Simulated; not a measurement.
**interstitial Al in Si: molecular dynamics**

Aim: see whether the interstitial stays in its void or moves on. The start is relaxed first. Runs: 300 steps of 3 fs under a Langevin thermostat at 900 K; 170 steps of 18 fs under a Langevin thermostat at 1260 K. The host cell (diamond) has 16 atoms; the extra atom is the last.

Program: an electronic-structure code. Level of theory: DFT PBEsol, plane waves, PAW, scalar-relativistic, collinear spin. These are calculated values, not measurements.

1 further run of the same task is left out (it didn't finish).

## 1. The structure to begin with

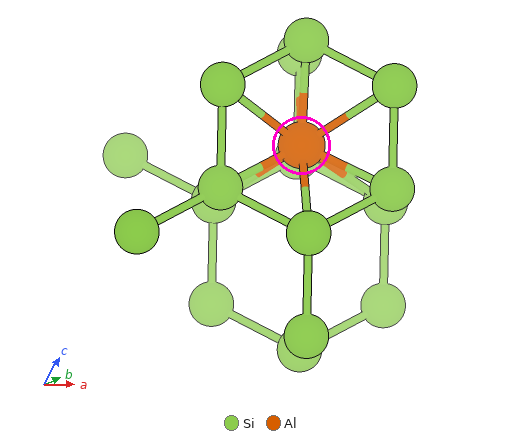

Start, viewed from a free direction; silicon green, aluminium orange. Each atom of the cell is drawn once, at one copy chosen for all pictures, so bonds across the cell's faces may be missing. Ringed: Al17.

Its coordinates follow in the input file.

## 2. Preparing the start

File input.yaml:

```yaml
accuracy: low
crystal:
  lattice:
    - [0.0, 5.43, 5.43]
    - [5.43, 0.0, 5.43]
    - [5.43, 5.43, 0.0]
  atoms:
    - { symbol: Si, position: [0.0, 0.0, 0.0] }
    - { symbol: Si, position: [0.125, 0.125, 0.125] }
    - { symbol: Si, position: [0.0, 0.0, 0.5] }
    - { symbol: Si, position: [0.125, 0.125, 0.625] }
    - { symbol: Si, position: [0.0, 0.5, 0.0] }
    - { symbol: Si, position: [0.125, 0.625, 0.125] }
    - { symbol: Si, position: [0.0, 0.5, 0.5] }
    - { symbol: Si, position: [0.125, 0.625, 0.625] }
    - { symbol: Si, position: [0.5, 0.0, 0.0] }
    - { symbol: Si, position: [0.625, 0.125, 0.125] }
    - { symbol: Si, position: [0.5, 0.0, 0.5] }
    - { symbol: Si, position: [0.625, 0.125, 0.625] }
    - { symbol: Si, position: [0.5, 0.5, 0.0] }
    - { symbol: Si, position: [0.625, 0.625, 0.125] }
    - { symbol: Si, position: [0.5, 0.5, 0.5] }
    - { symbol: Si, position: [0.625, 0.625, 0.625] }
    - { symbol: Al, position: [0.7445936, 0.2532598, 0.7436448], spin: 1.0 }
magnetization:
  spin_polarized: true
basis:
  ecutwfc: 420.0
kpoints:
  mp_grid: { grid: [2, 2, 2] }
hamiltonian:
  xc: pbesol
  pseudopotentials: { kind: paw, paw: { folder: soft_1 } }
scf:
  occupations: { method: fermi_dirac, width: 0.02 }
  lower_state_search: "off"
relax:
  f_tol: 0.08
  max_steps: 25
  adjacent_minimum: "off"
```

The run is started by

```console
dft run input.yaml --threads 1 --pin off --max-ram 3072MiB --backend cpu --events-out ev --progress --plain --runs-dir out
```

Standard output, shortened:

```text
Warning: <dir> the record states the generating functional pbe (its physics header spells it `PBE`), which answers neither for hamiltonian.xc's functional nor for the pbesol family's — results may be inconsistent (PPs are generated against a specific XC)
[...]
Warning: RAYON_NUM_THREADS=1 ignored (pool sized by the plan → 1); use --threads N
[...]
Pseudopotentials: kind: paw
Pseudopotential: Si, paw, valence charge 4, recommended cutoff 420 eV (normal), <dir>
Pseudopotential: Al, paw, valence charge 3, recommended cutoff 420 eV (normal), <dir>
Functional definition: PBEsol
[...]
Crystal: 17 atoms, lattice volume = 320.206 Å³
Basis set: ecut = 420 eV, 6231 PW (Γ), exchange–correlation on 108×108×108 points (8 copies of the dense FFT grid, shifted against one another)
Bands: 51, of which v1, the nominal top of the filled ones, is band 34 counted from 1 (33 counted from 0)
Symmetry: 1 space group operations
Space group: P1 (ITA 1), of the structure as read, at distance tolerance 6.8e-5 Å
[...]
spin=Collinear: Resta preconditioning applied to the charge; magnetization (m = ρ↑ − ρ↓) channel mixes plain (no charge-response kernel on spin).
[...]
spin-set hold released at iteration 7 (site moments contracting): the magnetisation degrees of freedom join the quasi-Newton model from the next iteration; the mixer history was flushed
[...]
SCF iter  15: F=-10464.617163 eV  HF=-10464.617163 eV  |F-HF|=3.93e-8  |Δ(HF+E_count)|=   3.19e-7  Δρ=2.97e-6 (↑2.56e-6 ↓2.97e-6)  dr2=1.46e-8  dr2_m=2.16e-8  M=-0.003 μB ∫|m|=0.003 μB  ethr=1.97e-10  ⟨swp⟩=1.0  Hψ=2648  notcnv=0
WARN: the starting moments were not kept: the SCF closed with an absolute magnetisation of 2.7e-3 μB, where they sum to 1 μB in size (1 site). That is at most 0.1 of that sum. Measured as dr2_m measures the in/out step, that magnetisation stands 1.9e-7 eV from none, at or under the [...]
relax step   1: F+E_penalty+E_count = -10464.61716343 eV  Δ(F+E_penalty+E_count) = +0.000e0 eV  max|allowed force component| = 1.208e0 eV/Å  Δτ_max = 0.0000 Å  (15 SCF iters, dr2 threshold 1.00e-4 eV, accepted)
[...]
Starting moments: Σ|m| = 1 μB on 1 of 17 sites; this step starts from the density that it was given
[...]
```

## 3. The output, continued: start relaxed

Output, continued:

```text
SCF iter   1: F=—  HF=-10464.949871 eV  |F-HF|=—  |Δ(HF+E_count)|=         —  Δρ=1.78e-3 (↑1.76e-3 ↓1.78e-3)  dr2=1.43e-1  dr2_m=1.23e-5  M=-0.001 μB ∫|m|=0.005 μB  β_m=0.30  ethr=2.10e-4  ⟨swp⟩=1.4  Hψ=2894  notcnv=0  defer=166
preconditioner: auto → Kerker (q_TF=auto, 2.102 Å⁻¹)  [metal: Δε(μ)=0.001 eV  Ē_g=7.990 eV  σ=0.020 eV  W_gap=0.01  n_scr=58 (ndim 8)  ℏωp=17.0 eV  f_vac=0.000  D(μ)=6.26/eV (n_scr^D=26)]
spin=Collinear: Kerker preconditioning applied to the charge; magnetization (m = ρ↑ − ρ↓) channel mixes plain (no charge-response kernel on spin).
SCF iter   2: F=—  HF=-10464.933424 eV  |F-HF|=—  |Δ(HF+E_count)|=   1.64e-2  Δρ=1.27e-3 (↑1.25e-3 ↓1.27e-3)  dr2=7.33e-2  dr2_m=6.91e-6  M=-0.001 μB ∫|m|=0.004 μB  β_m=0.65  ethr=2.10e-4  ⟨swp⟩=1.0  Hψ=650  notcnv=0  defer=166
SCF iter   3: F=—  HF=-10464.917159 eV  |F-HF|=—  |Δ(HF+E_count)|=   1.63e-2  Δρ=1.30e-4 (↑1.30e-4 ↓1.30e-4)  dr2=5.16e-4  dr2_m=1.39e-7  M=-0.001 μB ∫|m|=0.001 μB  β_m=0.82  ethr=1.09e-4  ⟨swp⟩=3.0  Hψ=1176  notcnv=0  defer=166
SCF iter   4: F=—  HF=-10464.917194 eV  |F-HF|=—  |Δ(HF+E_count)|=   3.50e-5  Δρ=5.12e-5 (↑5.11e-5 ↓5.12e-5)  dr2=9.85e-5  dr2_m=1.01e-8  M=-0.001 μB ∫|m|=0.001 μB  β_m=0.91  ethr=7.70e-7  ⟨swp⟩=2.2  Hψ=1291  notcnv=0  defer=166
SCF iter   5: F=-10464.917191 eV  HF=-10464.917191 eV  |F-HF|=2.26e-8  |Δ(HF+E_count)|=   3.12e-6  Δρ=1.37e-5 (↑1.37e-5 ↓1.36e-5)  dr2=5.25e-6  dr2_m=7.33e-10  M=-0.001 μB ∫|m|=0.001 μB  ethr=1.36e-7  ⟨swp⟩=4.0  Hψ=2092  notcnv=0
the starting moments were not kept: the SCF closed with an absolute magnetisation of 5.8e-4 μB, where they sum to 1 μB in size (1 site). That is at most 0.1 of that sum. Measured as dr2_m measures the in/out step, that magnetisation stands 4.7e-9 eV from none, at or under the dr2_threshold of 9.1e-5 eV: it is no larger than a step whose dr2_m would equal this threshold.
SCF 2 converged in 5 iterations: F = -10464.917191 eV  dr2 = 5.25e-6
relax step   2: F+E_penalty+E_count = -10464.91719120 eV  Δ(F+E_penalty+E_count) = -3.000e-1 eV  max|allowed force component| = 4.692e-1 eV/Å  Δτ_max = 0.0593 Å  (5 SCF iters, dr2 threshold 9.11e-5 eV, accepted)
SCF iter   1: F=—  HF=-10464.961923 eV  |F-HF|=—  |Δ(HF+E_count)|=         —  Δρ=9.12e-4 (↑8.84e-4 ↓9.12e-4)  dr2=2.73e-2  dr2_m=2.06e-5  M=-0.001 μB ∫|m|=0.006 μB  β_m=0.30  ethr=7.20e-4  ⟨swp⟩=4.4  Hψ=2130  notcnv=0  defer=163
preconditioner: auto → Kerker (q_TF=auto, 2.102 Å⁻¹)  [metal: Δε(μ)=0.003 eV  Ē_g=7.970 eV  σ=0.020 eV  W_gap=0.03  n_scr=58 (ndim 8)  ℏωp=17.0 eV  f_vac=0.000  D(μ)=6.25/eV (n_scr^D=26)]
spin=Collinear: Kerker preconditioning applied to the charge; magnetization (m = ρ↑ − ρ↓) channel mixes plain (no charge-response kernel on spin).
SCF iter   2: F=—  HF=-10464.958433 eV  |F-HF|=—  |Δ(HF+E_count)|=   3.49e-3  Δρ=6.47e-4 (↑6.26e-4 ↓6.47e-4)  dr2=1.36e-2  dr2_m=1.16e-5  M=-0.001 μB ∫|m|=0.005 μB  β_m=0.64  ethr=4.07e-5  ⟨swp⟩=1.8  Hψ=974  notcnv=0  defer=166
SCF iter   3: F=—  HF=-10464.955336 eV  |F-HF|=—  |Δ(HF+E_count)|=   3.10e-3  Δρ=4.66e-5 (↑4.28e-5 ↓4.66e-5)  dr2=2.58e-5  dr2_m=2.61e-7  M=-0.000 μB ∫|m|=0.001 μB  β_m=0.72  ethr=2.03e-5  ⟨swp⟩=2.8  Hψ=1141  notcnv=0  defer=166
iter 4 did not close the SCF: its close was put off for a magnetic moment that had not settled (scf_convergence_deferred on its scf_iter line)
SCF iter   4: F=-10464.955342 eV  HF=-10464.955343 eV  |F-HF|=1.11e-6  |Δ(HF+E_count)|=   6.94e-6  Δρ=1.87e-5 (↑1.80e-5 ↓1.87e-5)  dr2=4.69e-6  dr2_m=4.64e-8  M=-0.000 μB ∫|m|=0.001 μB  β_m=0.86  ethr=2.05e-8  ⟨swp⟩=4.6  Hψ=2528  notcnv=0
SCF iter   5: F=-10464.955343 eV  HF=-10464.955343 eV  |F-HF|=1.11e-7  |Δ(HF+E_count)|=   2.97e-7  Δρ=3.60e-6 (↑3.53e-6 ↓3.60e-6)  dr2=3.95e-7  dr2_m=1.24e-9  M=-0.000 μB ∫|m|=0.000 μB  ethr=7.00e-9  ⟨swp⟩=1.4  Hψ=2102  notcnv=0
the starting moments were not kept: the SCF closed with an absolute magnetisation of 4.7e-4 μB, where they sum to 1 μB in size (1 site). That is at most 0.1 of that sum. Measured as dr2_m measures the in/out step, that magnetisation stands 2.9e-9 eV from none, at or under the dr2_threshold of 1.4e-5 eV: it is no larger than a step whose dr2_m would equal this threshold.
SCF 3 converged in 5 iterations: F = -10464.955343 eV  dr2 = 3.95e-7
relax step   3: F+E_penalty+E_count = -10464.95534264 eV  Δ(F+E_penalty+E_count) = -3.815e-2 eV  max|allowed force component| = 8.250e-2 eV/Å  Δτ_max = 0.0422 Å  (5 SCF iters, dr2 threshold 1.38e-5 eV, accepted)
SCF iter   1: F=—  HF=-10464.957996 eV  |F-HF|=—  |Δ(HF+E_count)|=         —  Δρ=3.02e-4 (↑2.86e-4 ↓3.02e-4)  dr2=1.09e-3  dr2_m=1.38e-5  M=-0.000 μB ∫|m|=0.005 μB  β_m=0.30  ethr=8.34e-5  ⟨swp⟩=3.6  Hψ=1961  notcnv=0  defer=166
preconditioner: auto → Kerker (q_TF=auto, 2.102 Å⁻¹)  [metal: Δε(μ)=0.001 eV  Ē_g=7.969 eV  σ=0.020 eV  W_gap=0.01  n_scr=58 (ndim 8)  ℏωp=17.0 eV  f_vac=0.000  D(μ)=6.25/eV (n_scr^D=26)]
spin=Collinear: Kerker preconditioning applied to the charge; magnetization (m = ρ↑ − ρ↓) channel mixes plain (no charge-response kernel on spin).
SCF iter   2: F=—  HF=-10464.957903 eV  |F-HF|=—  |Δ(HF+E_count)|=   9.28e-5  Δρ=2.26e-4 (↑2.14e-4 ↓2.26e-4)  dr2=5.95e-4  dr2_m=7.78e-6  M=-0.000 μB ∫|m|=0.004 μB  β_m=0.65  ethr=1.63e-6  ⟨swp⟩=1.2  Hψ=947  notcnv=0  defer=166
SCF iter   3: F=—  HF=-10464.957783 eV  |F-HF|=—  |Δ(HF+E_count)|=   1.20e-4  Δρ=1.43e-5 (↑1.43e-5 ↓1.31e-5)  dr2=3.13e-6  dr2_m=7.56e-8  M=-0.000 μB ∫|m|=0.001 μB  β_m=0.76  ethr=8.88e-7  ⟨swp⟩=2.1  Hψ=998  notcnv=0  defer=166
SCF iter   4: F=—  HF=-10464.957757 eV  |F-HF|=—  |Δ(HF+E_count)|=   2.60e-5  Δρ=5.32e-6 (↑5.32e-6 ↓5.08e-6)  dr2=3.54e-7  dr2_m=1.34e-8  M=-0.000 μB ∫|m|=0.001 μB  β_m=0.88  ethr=4.67e-9  ⟨swp⟩=2.1  Hψ=1191  notcnv=0  defer=166
iter 5 did not close the SCF: its close was put off for a magnetic moment that had not settled (scf_convergence_deferred on its scf_iter line)
SCF iter   5: F=-10464.957757 eV  HF=-10464.957757 eV  |F-HF|=8.37e-9  |Δ(HF+E_count)|=   5.17e-8  Δρ=9.01e-7 (↑9.01e-7 ↓9.00e-7)  dr2=2.48e-8  dr2_m=1.97e-10  M=-0.000 μB ∫|m|=0.000 μB  β_m=0.94  ethr=1.49e-10  ⟨swp⟩=4.6  Hψ=2416  notcnv=0
SCF iter   6: F=-10464.957757 eV  HF=-10464.957757 eV  |F-HF|=6.15e-10  |Δ(HF+E_count)|=   1.46e-9  Δρ=2.49e-7 (↑2.49e-7 ↓2.31e-7)  dr2=1.85e-9  dr2_m=1.54e-11  M=-0.000 μB ∫|m|=0.000 μB  ethr=3.70e-11  ⟨swp⟩=1.7  Hψ=2071  notcnv=0
the starting moments were not kept: the SCF closed with an absolute magnetisation of 2.6e-4 μB, where they sum to 1 μB in size (1 site). That is at most 0.1 of that sum. Measured as dr2_m measures the in/out step, that magnetisation stands 1.0e-9 eV from none, at or under the dr2_threshold of 1.0e-7 eV: it is no larger than a step whose dr2_m would equal this threshold.
SCF 4 converged in 6 iterations: F = -10464.957757 eV  dr2 = 1.85e-9
relax step   4: F+E_penalty+E_count = -10464.95775702 eV  Δ(F+E_penalty+E_count) = -2.414e-3 eV  max|allowed force component| = 1.393e-2 eV/Å  Δτ_max = 0.0193 Å  (6 SCF iters, accepted)
SCF converged after 6 iterations
Magnetization: -0.0002 μB (33.4999 up, 33.5001 down)
Absolute magnetization: 0.0003 μB (∫|ρ↑−ρ↓|, with the PAW one-centre terms)
Spin contamination: 0.0000 ħ² per cell (⟨S²⟩ above its minimum at these occupations)
Per-site moments (μB) at R_I (Å): [(-3.981598965596541e-6, 0.9700231541740029), (-2.0352716095628437e-6, 0.9597596696945861), (-4.026033177984104e-6, 0.9698264962908458), (-4.401088489121398e-6, 0.9359730068454208), (1.80308139461981e-7, 0.9596750617037538), (-2.0211923401890827e-6, 0.9599020098841227), (-3.990447605457654e-6, 0.9698977822852547), (-2.045534398534234e-6, 0.9596802298191603), (-4.021476486313298e-6, 0.9698081151000936), (-4.399727726536787e-6, 0.935976652321685), (-3.5727267615401715e-7, 0.9359287969086674), (-4.465455170283744e-6, 0.9359287969086674), (-3.999109237317922e-6, 0.9698871481806484), (-2.0442032549519376e-6, 0.9596750617037538), (-4.022796383039245e-6, 0.9699077987805912), (-4.4392849053319655e-6, 0.9359432073149597), (9.334151689760564e-7, 1.003746788694225)]
Free energy (F): -10464.957757 eV
Harris-Foulkes:  -10464.957757 eV  (|F-HF|=6.15e-10)
Internal energy: -10464.950809 eV  (E = F + TS)
E sigma→0 (E₀):  -10464.954283 eV
Entropy (-TS):   -0.006948 eV (-0.409 meV/atom)
Fermi energy:    7.138647 eV
--- Per-component energies (eV) ---
  E_band       = 106.987962
  E_kinetic    = 685.145300
  E_local      = -366.222307  (includes V_loc(G=0)·N_el)
  E_nonlocal   = 377.876957
  E_hartree    = 120.147135
  E_xc         = -936.722976
  E_vxc        = -800.262834  (∫ρ·V_xc dr)
  E_paw        = -8421.598152  (= ΣΔE_a)
  E_vpaw       = -29.844119  (= ΣTr[D̂ρ^β])
  E_aug_tail   = 0.000589  (compensation charges beyond the density's cutoff)
  E_ewald      = -1924.101465
  E_core_change = 0.524110  (= ΣΔE_core)
  E_smearing   = -0.006948  (= −TS)
  E_closure    = 0.000000  (closes the sum)
  Σ components = -10464.957757   (vs F -10464.957757, Δ=0.00e0)
--- Forces (eV/Å), atoms counted from 1 ---
  atom   1  Si    -0.00248047     0.01392650    -0.00178766
  atom   2  Si    -0.00509195    -0.00133321    -0.00549073
  atom   3  Si    -0.01030399     0.00319226     0.00419707
  atom   4  Si    -0.00058596     0.00026647    -0.00045225
  atom   5  Si     0.00203043     0.00406188     0.00229605
  atom   6  Si     0.00349805     0.00096831     0.00320554
  atom   7  Si    -0.00307145    -0.00216019     0.01332406
  atom   8  Si    -0.00555228    -0.00520603     0.00135511
  atom   9  Si     0.00399816     0.00266489    -0.00991668
  atom  10  Si    -0.00030799     0.00028224    -0.00064829
  atom  11  Si    -0.00029284    -0.00048573    -0.00033387
  atom  12  Si     0.00279829     0.00154851     0.00272280
  atom  13  Si     0.01298839    -0.00267814    -0.00288606
  atom  14  Si     0.00133099    -0.00489969    -0.00563980
  atom  15  Si     0.00347569    -0.01074598     0.00315162
  atom  16  Si    -0.00191476    -0.00035135    -0.00205243
  atom  17  Al    -0.00052034     0.00093852    -0.00104532
  max |Σ_I F_I| component: 1.07e-5 eV/Å
--- Relaxed structure (4 steps of the walk, 4 accepted, 0 SCFs on fresh bases) ---
  F+E_penalty+E_count = -10464.95775702 eV   max|allowed force component| = 1.393e-2 eV/Å
  atoms:
    - { symbol: Si, position: [0.0010032447393018668, -0.0010341039934889196, 0.0009612135466657964] }
    - { symbol: Si, position: [0.12345514108319029, 0.1290886697644194, 0.1233970463137194] }
    - { symbol: Si, position: [0.0009072145452366276, -0.0012178202792424387, 0.4983336016342749] }
    - { symbol: Si, position: [0.1376150703143027, 0.1208869927644371, 0.6202765461673433] }
    - { symbol: Si, position: [-0.0001943047618740701, 0.5001701924278579, -0.0002473806158003189] }
    - { symbol: Si, position: [0.12350030716923105, 0.6239220690605283, 0.12344269885796261] }
    - { symbol: Si, position: [0.0009953515422345127, 0.501564698240652, 0.49844210056049715] }
    - { symbol: Si, position: [0.12340784546091166, 0.6238521101442791, 0.6287018116999512] }
    - { symbol: Si, position: [0.4983874794969473, -0.0012237884602379068, 0.0008629069635648356] }
    - { symbol: Si, position: [0.6203308971021669, 0.12089077923121819, 0.1375472060572575] }
    - { symbol: Si, position: [0.49949962925975333, 0.0002494203968552433, 0.49943318407309045] }
    - { symbol: Si, position: [0.6202324019018013, 0.12062884494176629, 0.6201884607238148] }
    - { symbol: Si, position: [0.49849847210181386, 0.5015593758303337, 0.0009485367930582855] }
    - { symbol: Si, position: [0.6287568862441522, 0.6238533010688003, 0.12335170303982146] }
    - { symbol: Si, position: [0.49837227930915395, 0.5014045351420489, 0.49831316015494637] }
    - { symbol: Si, position: [0.6203135216069473, 0.6383765259836238, 0.6202632965736725] }
    - { symbol: Al, position: [0.7495121628847303, 0.2502879977361497, 0.7494287074561601] }
```

Run time: 24 s. Hardware: 1 thread of AMD EPYC 9R45 (Zen 5), shared host; peak memory 0.72 GiB.

Step by step:

```csv
step,energy from step 1 (eV/cell),largest force component (eV/Å)
1,0.0000,1.2076
2,-0.3000,0.4692
3,-0.3382,0.0825
4,-0.3406,0.0139
```

Step 1 is the start.

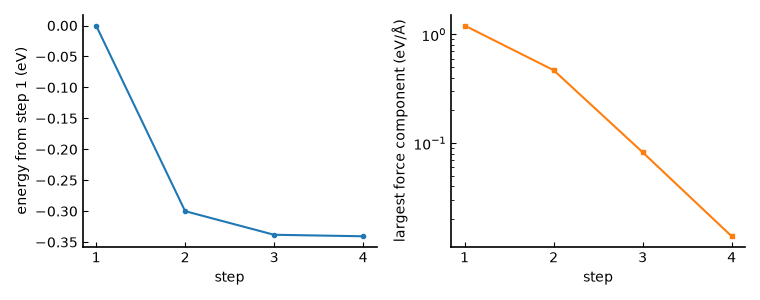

Energy and largest force along the relaxation.

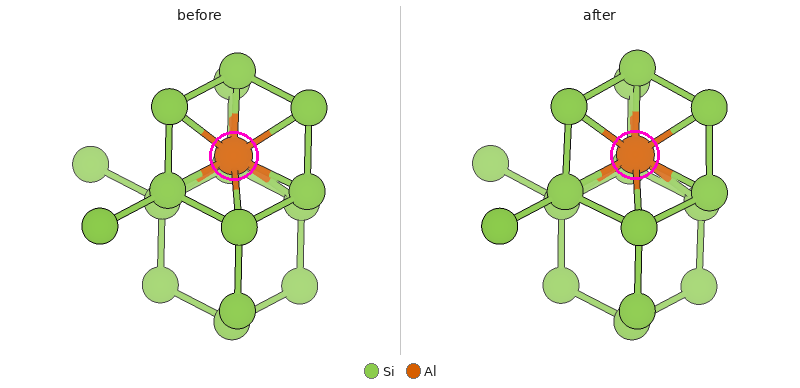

The structure before (left) and after (right), drawn at the same scale. Each atom of the cell is drawn once, at one copy chosen for all pictures, so bonds across the cell's faces may be missing.

Largest move: Si12, 0.09 Å.

## 4. Run 1

300 steps of 3 fs under a Langevin thermostat at 900 K, from the relaxed start.

File input.yaml:

```yaml
accuracy: low
crystal:
  lattice:
    - [0.0, 5.43, 5.43]
    - [5.43, 0.0, 5.43]
    - [5.43, 5.43, 0.0]
  atoms:
    - { symbol: Si, position: [0.00100324, -0.0010341, 0.00096121] }
    - { symbol: Si, position: [0.12345514, 0.12908867, 0.12339705] }
    - { symbol: Si, position: [0.00090721, -0.00121782, 0.4983336] }
    - { symbol: Si, position: [0.13761507, 0.12088699, 0.62027655] }
    - { symbol: Si, position: [-0.0001943, 0.50017019, -0.00024738] }
    - { symbol: Si, position: [0.12350031, 0.62392207, 0.1234427] }
    - { symbol: Si, position: [0.00099535, 0.5015647, 0.4984421] }
    - { symbol: Si, position: [0.12340785, 0.62385211, 0.62870181] }
    - { symbol: Si, position: [0.49838748, -0.00122379, 0.00086291] }
    - { symbol: Si, position: [0.6203309, 0.12089078, 0.13754721] }
    - { symbol: Si, position: [0.49949963, 0.00024942, 0.49943318] }
    - { symbol: Si, position: [0.6202324, 0.12062884, 0.62018846] }
    - { symbol: Si, position: [0.49849847, 0.50155938, 0.00094854] }
    - { symbol: Si, position: [0.62875689, 0.6238533, 0.1233517] }
    - { symbol: Si, position: [0.49837228, 0.50140454, 0.49831316] }
    - { symbol: Si, position: [0.62031352, 0.63837653, 0.6202633] }
    - { symbol: Al, position: [0.74951216, 0.250288, 0.74942871] }
magnetization:
  spin_polarized: true
basis:
  ecutwfc: 420.0
kpoints:
  mp_grid: { grid: [2, 2, 2] }
hamiltonian:
  xc: pbesol
  pseudopotentials: { kind: paw, paw: { folder: soft_1 } }
scf:
  occupations: { method: fermi_dirac, width: 0.02 }
  lower_state_search: "off"
md:
  timestep: 3.0
  n_steps: 300
  ensemble: nvt_langevin
  temperature: 900.0
  initial_velocities: maxwell_boltzmann
  seed: 987089
  friction: 0.01
```

The run is started by

```console
dft run input.yaml --threads 1 --pin off --max-ram 3072MiB --backend cpu --events-out ev --progress --plain --runs-dir out
```

Standard output, shortened:

```text
Warning: md: disabling space-group detection — thermal motion breaks the input geometry's symmetry, so no spatial operation reduces the k-mesh or symmetrises the density; time reversal is kept, so that k and −k are solved as one point where they differ and the mesh holds both, and exact [...]
Warning: <dir> the record states the generating functional pbe (its physics header spells it `PBE`), which answers neither for hamiltonian.xc's functional nor for the pbesol family's — results may be inconsistent (PPs are generated against a specific XC)
[...]
Warning: RAYON_NUM_THREADS=1 ignored (pool sized by the plan → 1); use --threads N
[...]
Pseudopotentials: kind: paw
[...]
SCF iter   1: F=—  HF=-10467.028796 eV  |F-HF|=—  |Δ(HF+E_count)|=         —  Δρ=2.27e-2 (↑2.27e-2 ↓2.27e-2)  dr2=6.93e0  dr2_m=0.00e0  M=0.000 μB ∫|m|=0.000 μB  β_m=0.30  ethr=3.10e-3  ⟨swp⟩=9.4  Hψ=2387  notcnv=0  defer=14
[...]
spin=Collinear: Resta preconditioning applied to the charge; magnetization (m = ρ↑ − ρ↓) channel mixes plain (no charge-response kernel on spin).
[...]
md step     0: t =     0.00 fs  T =   847.1 K  F+E_penalty+E_count = -10464.95775702 eV  E_kin = 1.861344 eV  (11 SCF iters)
[...]
spin=Collinear: Kerker preconditioning applied to the charge; magnetization (m = ρ↑ − ρ↓) channel mixes plain (no charge-response kernel on spin).
[...]
SCF iter   5: F=—  HF=-10464.893098 eV  |F-HF|=—  |Δ(HF+E_count)|=   1.73e-7  Δρ=5.05e-6 (↑5.05e-6 ↓5.05e-6)  dr2=8.70e-7  dr2_m=0.00e0  M=0.000 μB ∫|m|=0.000 μB  β_m=0.96  ethr=1.49e-8  ⟨swp⟩=2.2  Hψ=637  notcnv=0  defer=2
```

## 5. The log goes on: dynamics from the start

The log, continued, shortened:

```text
SCF iter   6: F=-10464.893098 eV  HF=-10464.893098 eV  |F-HF|=6.48e-9  |Δ(HF+E_count)|=   1.04e-7  Δρ=9.98e-7 (↑9.98e-7 ↓9.98e-7)  dr2=3.30e-8  dr2_m=0.00e0  M=0.000 μB ∫|m|=0.000 μB  ethr=1.32e-10  ⟨swp⟩=4.5  Hψ=1259  notcnv=0
[...]
md step     1: t =     3.00 fs  T =   803.4 K  F+E_penalty+E_count = -10464.89309823 eV  E_kin = 1.765327 eV  (6 SCF iters)
[...]
  atom   3  Si    -0.12423796     1.26781198     0.98071537
  atom   4  Si     0.89285466    -0.79283876    -1.17233635
  atom   5  Si     0.00670303    -0.62506208     0.68992205
  atom   6  Si     0.04651472     0.09719213     0.15424684
  atom   7  Si    -0.40543223     0.22427667     0.64675251
  atom   8  Si    -0.45363322     1.41824735    -0.61672835
[...]
--- MD trajectory: 300 steps, t = 0.0 → 900.0 fs ---
  final state: T = 952.5 K   F+E_penalty+E_count = -10462.68075585 eV   E_kin = 2.092994 eV
```

It took 13 min on 1 thread of AMD EPYC 9R45 (Zen 5), shared host; peak memory 0.73 GiB.

(Continued in part 2 of 4.)
